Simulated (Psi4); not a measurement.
# Run report: C3H4AlF, single-point calculation

The run: single-point calculation of C3H4AlF, SMILES C#[C][Al]([CH3])[F]. Method and program: r2SCAN/def2-SVP, RKS, dispersion D4 (Psi4 1.11).

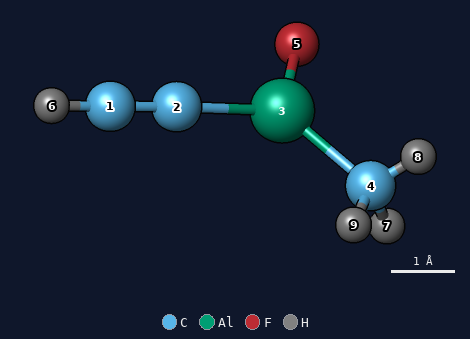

Figure 1. The structure as given in the input (ball-and-stick view, seen at a tilt; atoms are numbered from 1 in the order of the input). Sticks mark near contacts. Bond lengths as drawn: Al–C 1.90 to 1.93 Å, Al–F 1.65 Å, C–C 1.21 Å and C–H 0.93 to 1.09 Å.

## Input file (calc.py)
```python
import psi4

psi4.set_memory(1600000000)
psi4.set_num_threads(1)
psi4.core.set_output_file('run.log', False)

with open('c3h4alf.xyz') as f:
    atoms = ''.join(f.readlines()[2:])
mol = psi4.geometry('0 1\n' + atoms + 'symmetry c1')

psi4.set_options({
    'basis': 'def2-SVP',
})

energy_value = psi4.energy("r2scan-d4", molecule=mol)
print(f'total energy {energy_value:.8f} hartree = {energy_value * 27.211386:.5f} eV')
```

## File c3h4alf.xyz
```
9
C3H4AlF
C      0.325403     2.656251     0.386443
C      0.416103     1.517651    -0.012757
Al     0.517203    -0.291949    -0.584357
C     -0.327797    -1.775849     0.316343
F      1.396803    -0.573949    -1.951157
H      0.249803     3.662551     0.732643
H     -1.048997    -2.270549    -0.341357
H      0.298900    -2.419800     0.555700
H     -0.853997    -1.459749     1.219543
```

Run on 1 thread of Intel Xeon @ 2.50GHz (Skylake/Cascade Lake), 32 GiB of memory available, shared host.

Launched with:
```bash
python calc.py
```

## The program's output
```
=> Loading Basis Set <=

    Name: DEF2-SVP
    Role: ORBITAL
    Keyword: BASIS

   => R2SCAN-D4(BJ,EEQ)ATM: Empirical Dispersion <=

        a1 =       0.515592
        a2 =       5.773429
       alp =      16.000000
        s6 =       1.000000
        s8 =       0.601875
        s9 =       1.000000
        ga =       3.000000
        gc =       2.000000
        wf =       6.000000

         ---------------------------------------------------------
                                   SCF
                              RKS Reference
                        1 Threads,   1525 MiB Core
         ---------------------------------------------------------

  ==> Geometry <==

    Molecular point group: c1
    Full point group: C1

    Geometry (in Angstrom), charge = 0, multiplicity = 1:

       Center              X                  Y                   Z               Mass
    ------------   -----------------  -----------------  -----------------  -----------------
         C           -0.187222767292     2.569189401809     0.879074976634    12.000000000000
         C           -0.096522767292     1.430589401809     0.479874976634    12.000000000000
         AL           0.004577232708    -0.379010598191    -0.091725023366    26.981538530000
         C           -0.840422767292    -1.862910598191     0.808974976634    12.000000000000
         F            0.884177232708    -0.661010598191    -1.458525023366    18.998403162730
         H           -0.262822767292     3.575489401809     1.225274976634     1.007825032230
         H           -1.561622767292    -2.357610598191     0.151274976634     1.007825032230
         H           -0.213725767292    -2.506861598191     1.048331976634     1.007825032230
         H           -1.366622767292    -1.546810598191     1.712174976634     1.007825032230

  Running in c1 symmetry.

  Rotational constants: A =      0.19920  B =      0.08601  C =      0.06066 [cm^-1]
  Rotational constants: A =   5971.92602  B =   2578.65966  C =   1818.40081 [MHz]
  Nuclear repulsion =  179.875822093156359

  Charge       = 0
  Multiplicity = 1
  Electrons    = 44
  Nalpha       = 22
  Nbeta        = 22

  ==> Algorithm <==

  SCF Algorithm Type is DF.
  DIIS enabled.
  MOM disabled.
  Fractional occupation disabled.
  Guess Type is SAD.
  Energy threshold   = 1.00e-06
  Density threshold  = 1.00e-06
  Integral threshold = 1.00e-12

  ==> Primary Basis <==

  Basis Set: DEF2-SVP
    Blend: DEF2-SVP
    Number of shells: 44
    Number of basis functions: 94
    Number of Cartesian functions: 99
    Spherical Harmonics?: true
    Max angular momentum: 2

  ==> DFT Potential <==

   => LibXC <=

    Version 7.1.2

   => Composite Functional: R2SCAN-D4BJEEQATM <=

    r2SCAN Meta-GGA XC Functional  (0.1021/acs.jpclett.0c02405)

    Deriv               =              1
    GGA                 =           TRUE
    Meta                =           TRUE

    Exchange Hybrid     =          FALSE
    MP2 Hybrid          =          FALSE

   => Exchange Functionals <=

    1.0000   XC_MGGA_X_R2SCAN

   => Correlation Functionals <=

    1.0000   XC_MGGA_C_R2SCAN

   => LibXC Density Thresholds  <==

    XC_MGGA_C_R2SCAN:  1.00E-15
    XC_MGGA_X_R2SCAN:  1.00E-11

   => Molecular Quadrature <=

    Radial Scheme          =       TREUTLER
    Pruning Scheme         =           NONE
    Nuclear Scheme         =       TREUTLER

    Blocking Scheme        =         OCTREE
    BS radius alpha        =              1
    Pruning alpha          =              1
    Radial Points          =             75
    Spherical Points       =            302
    Total Points           =         195332
    Total Blocks           =           1512
    Max Points             =            256
    Max Functions          =             92
    Weights Tolerance      =       1.00E-15

   => Loading Basis Set <=

    Name: (DEF2-SVP AUX)
    Role: JKFIT
    Keyword: DF_BASIS_SCF

  ==> Integral Setup <==

  DFHelper Memory: AOs need 0.035 GiB; user supplied 0.205 GiB.
  SCF_SUBTYPE=INCORE selected. In-core MEM_DF algorithm will be used.
  Using in-core AOs.

  ==> MemDFJK: Density-Fitted J/K Matrices <==

    J tasked:                   Yes
    K tasked:                    No
    wK tasked:                   No
    Memory [MiB]:               209
    Algorithm:                 Core
    Schwarz Cutoff:           1E-12
    Mask sparsity (%):       5.8850
    Fitting Condition:        1E-10

   => Auxiliary Basis Set <=

  Basis Set: (DEF2-SVP AUX)
    Blend: DEF2-UNIVERSAL-JKFIT
    Number of shells: 162
    Number of basis functions: 502
    Number of Cartesian functions: 595
    Spherical Harmonics?: true
    Max angular momentum: 4

  Cached 100.0% of DFT collocation blocks in 0.913 [GiB].

  Minimum eigenvalue in the overlap matrix is 8.0237530445E-04.
  Reciprocal condition number of the overlap matrix is 1.4732387346E-04.
    Using symmetric orthogonalization.

  ==> Pre-Iterations <==

  SCF Guess: Superposition of Atomic Densities via on-the-fly atomic UHF (no occupation information).

   -------------------------
    Irrep   Nso     Nmo
   -------------------------
     A         94      94
   -------------------------
    Total      94      94
   -------------------------

  ==> Iterations <==

                           Total Energy        Delta E     RMS |[F,P]|

   @DF-RKS iter SAD:  -457.68155269022077   -4.57682e+02   0.00000e+00
   @DF-RKS iter   1:  -458.06822031579856   -3.86668e-01   1.08582e-02 DIIS/ADIIS
   @DF-RKS iter   2:  -457.73225359523906    3.35967e-01   1.35719e-02 DIIS/ADIIS
   @DF-RKS iter   3:  -458.58455069601854   -8.52297e-01   2.55994e-03 DIIS/ADIIS
   @DF-RKS iter   4:  -458.59823992297140   -1.36892e-02   1.84384e-03 DIIS/ADIIS
   @DF-RKS iter   5:  -458.61332306705054   -1.50831e-02   6.52660e-04 DIIS/ADIIS
   @DF-RKS iter   6:  -458.61497220705616   -1.64914e-03   8.53144e-05 DIIS
   @DF-RKS iter   7:  -458.61500081542505   -2.86084e-05   3.39951e-05 DIIS
   @DF-RKS iter   8:  -458.61500669619227   -5.88077e-06   6.35405e-06 DIIS
   @DF-RKS iter   9:  -458.61500688790068   -1.91708e-07   1.03123e-06 DIIS
   @DF-RKS iter  10:  -458.61500689414567   -6.24499e-09   1.47652e-07 DIIS
  Energy and wave function converged.

  ==> Post-Iterations <==

   Electrons on quadrature grid:
      Ntotal   =   44.0000004087 ; deviation = 4.087e-07

    Orbital Energies [Eh]
    ---------------------

    Doubly Occupied:

       1A    -55.769607     2A    -24.447237     3A    -10.060200
       4A    -10.032623     5A    -10.015318     6A     -4.082977
       7A     -2.628837     8A     -2.621726     9A     -2.618421
      10A     -1.070132    11A     -0.702614    12A     -0.666100
      13A     -0.512501    14A     -0.420344    15A     -0.391702
      16A     -0.380088    17A     -0.363573    18A     -0.353615
      19A     -0.350509    20A     -0.284763    21A     -0.272636
      22A     -0.266547

    Virtual:

      23A     -0.059876    24A     -0.015394    25A      0.007175
      26A      0.053412    27A      0.099770    28A      0.111519
      29A      0.115304    30A      0.137072    31A      0.161455
      32A      0.176994    33A      0.218003    34A      0.282875
      35A      0.329413    36A      0.344290    37A      0.384223
      38A      0.386655    39A      0.465517    40A      0.475765
      41A      0.525207    42A      0.533829    43A      0.534761
      44A      0.550389    45A      0.596410    46A      0.624368
      47A      0.678645    48A      0.700856    49A      0.701954
      50A      0.705612    51A      0.714382    52A      0.775598
      53A      0.790571    54A      0.849918    55A      0.931033
      56A      0.957570    57A      1.043466    58A      1.212854
      59A      1.228922    60A      1.272280    61A      1.277367
      62A      1.300185    63A      1.335736    64A      1.356895
      65A      1.416646    66A      1.543344    67A      1.544413
      68A      1.581125    69A      1.742780    70A      1.792665
      71A      1.835412    72A      1.841843    73A      1.868829
      74A      1.884707    75A      1.950705    76A      1.956418
      77A      1.994459    78A      2.102897    79A      2.123420
      80A      2.344651    81A      2.527795    82A      2.592779
      83A      2.713122    84A      2.746066    85A      2.755883
      86A      2.819280    87A      2.980523    88A      3.096540
      89A      3.099020    90A      3.166950    91A      3.213257
      92A      3.382493    93A      3.497871    94A      3.715036

    Final Occupation by Irrep:
              A
    DOCC [    22 ]
    NA   [    22 ]
    NB   [    22 ]

  @DF-RKS Final Energy:  -458.61500689414567

   => Energetics <=

    Nuclear Repulsion Energy =            179.8758220931563585
    One-Electron Energy =                -990.1500094396185432
    Two-Electron Energy =                 398.4679066740495159
    DFT Exchange-Correlation Energy =     -46.8073340292790121
    Empirical Dispersion Energy =          -0.0013921924539620
    VV10 Nonlocal Energy =                  0.0000000000000000
    Total Energy =                       -458.6150068941456652

Computation Completed

Properties will be evaluated at   0.000000,   0.000000,   0.000000 [a0]

Properties computed using the SCF density matrix

 Multipole Moments:

 ------------------------------------------------------------------------------------
     Multipole            Electronic (a.u.)      Nuclear  (a.u.)        Total (a.u.)
 ------------------------------------------------------------------------------------

 L = 1.  Multiply by 2.5417464519 to convert [e a0] to [Debye]
 Dipole X            :          3.6307658           -4.0302279           -0.3994621
 Dipole Y            :          1.7606016           -1.6834008            0.0772009
 Dipole Z            :         -4.7176103            5.3393380            0.6217277
 Magnitude           :                                                    0.7430177

 ------------------------------------------------------------------------------------

	total time  =         15 seconds =       0.25 minutes
```

## Standard output
```
total energy -458.61500689 hartree = -12479.54998 eV
```

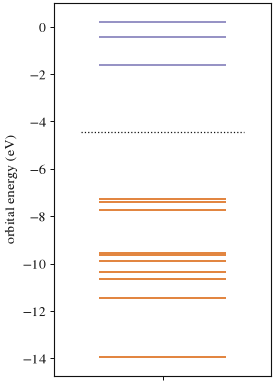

Figure 2. Orbital energies near the frontier; the dotted line parts filled from empty levels, and levels within 0.02 eV of each other stand side by side. Highest filled −7.25 eV, lowest empty −1.63 eV, 5.62 eV apart.

## Summary

```tsv
quantity	value
outcome	converged
total energy	−458.615007 hartree
dispersion energy	−0.001392 hartree
basis functions	94
HOMO	−7.25 eV
LUMO	−1.63 eV
dipole moment	1.89 D
wall time	17 s
peak memory	1.2 GiB
```
